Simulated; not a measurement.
```xyz
13

W     0.0322    0.0411   -0.9481
S     2.1586    0.1277   -0.5793
S    -0.2398   -0.8129   -2.9168
S    -1.0355    2.0496   -0.8205
C    -0.1926    3.0668    0.4613
H     0.2037    2.4522    1.2884
H    -0.9708    3.7573    0.8400
H     0.6133    3.6408   -0.0336
S    -0.9452   -1.4114    0.5971
C    -0.0307   -2.9945    0.5197
H     0.4321   -3.1584   -0.4699
H    -0.7700   -3.7876    0.7485
H     0.7447   -2.9705    1.3131
```

Geometry: PBE-D4/def2-SVP; ⟨S²⟩ = 0.81, above the pure value of 0.75; core potentials replace the inner electrons of W.

Computed with UKS PBE0-D4/def2-TZVP.

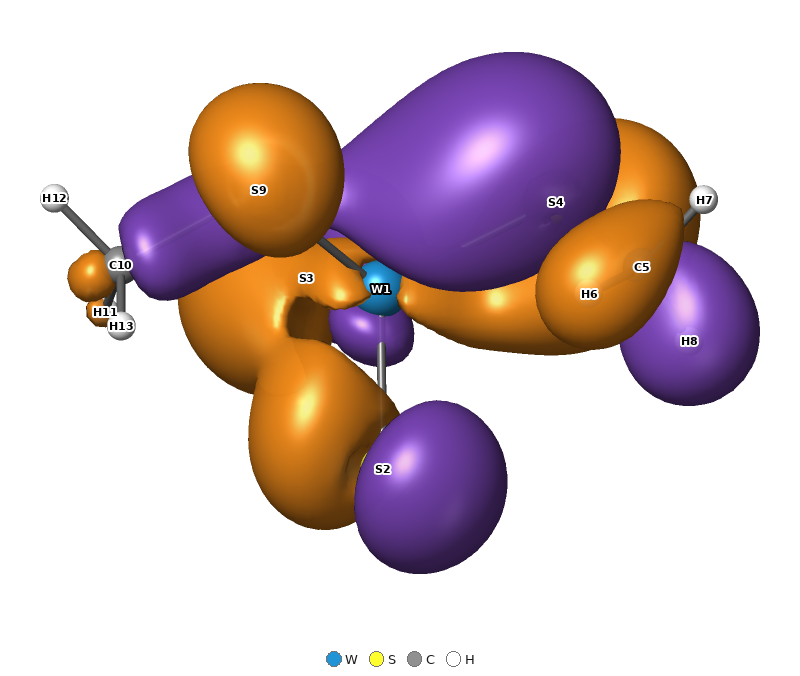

C₂H₆S₄W (WS2(SMe)2) (charge +1, doublet). One frontier orbital at ±0.06 Å⁻³ᐟ² (orange and purple are the two phases), seen from one side.

Which orbital is it: HOMO (α) or LUMO (α)?

Answer. The HOMO (α), at −12.24 eV. It lies mainly on S4 (about 50 %), S3 (about 10 %), W1 (about 10 %), S2 (about 10 %) and S9 (about 5 %); largely a combination of lone pairs on S4, S3, S2 and S9.

The PBE0-D4/def2-TZVP single point behind this (13 atoms in its input) needed 11 s of wall time on one NVIDIA H100 GPU, with 2 threads of AMD EPYC 7R13. The host and GPU were shared, and the program was a development build.
